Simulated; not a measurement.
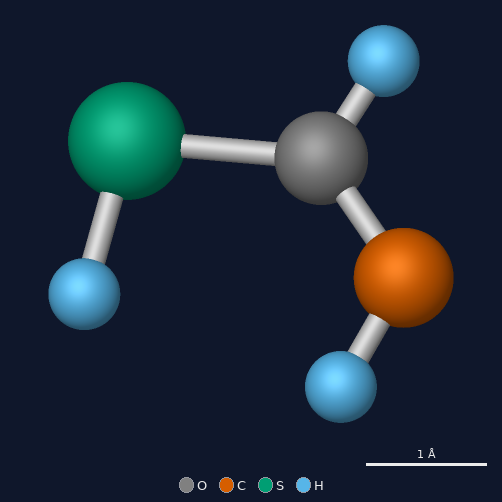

Starting geometry of the run.

Input file:

```yaml
crystal:
  periodic: [false, false, false]
  atoms:
    - {symbol: O, position_ang: [0.254141, -0.008581, -0.547361]}
    - {symbol: C, position_ang: [-0.746587, -0.792749, -0.518229]}
    - {symbol: S, position_ang: [0.913105, 0.967626, 0.628841]}
    - {symbol: H, position_ang: [-1.270469, -0.855402, 0.401131]}
    - {symbol: H, position_ang: [0.701460, 0.015977, -1.407711]}
    - {symbol: H, position_ang: [0.049760, 0.664953, 1.625790]}
basis:
  gaussian: {orbitals: def2-SVP}
total_charge: 1
hamiltonian: {xc: pbe, dispersion: d4}
relax: {f_tol: 0.03, max_steps: 250}
```

It was started with:

```sh
dft run in.yaml --threads 2 --pin off --events-out ev --progress --plain --max-ram 4352MiB
```

Output (its end):

```
mean field -13941.20197546 eV, -512.3297229122 hartree, gradient 2.5e-5 eV, S^2 0.000000; 1 other end points of the search recorded, 0 dependent functions left out
the calculation of the forces begins
reference -13941.20199922 eV, -512.3297237853 hartree; 16, 16 occupied and 45, 45 virtual orbitals, 680 factors
Total energy: -13941.26906355 eV, -512.3321883538 hartree
Atom 0 at     0.148120    -0.117109    -0.601705 Å, force    -0.015510    -0.002947    -0.005783 eV/Å
Atom 1 at    -0.835964    -0.918251    -0.670968 Å, force     0.009986    -0.000273     0.009276 eV/Å
Atom 2 at     1.137537     1.187940     0.838473 Å, force    -0.007879    -0.007702     0.011557 eV/Å
Atom 3 at    -1.414810    -1.037284     0.279947 Å, force     0.012313     0.007571    -0.015273 eV/Å
Atom 4 at     0.678899     0.005638    -1.437330 Å, force    -0.008866    -0.003692     0.007520 eV/Å
Atom 5 at     0.187627     0.870891     1.774044 Å, force     0.009956     0.007042    -0.007297 eV/Å
Dipole moment:    -0.365247    -0.354614    -0.223389 e Å
```

Run time: the calculation behind this (6 atoms in its input) took 9 s of wall time on 2 threads of Arm Neoverse V1. The host was shared, so the time is rough. The program was a development build.
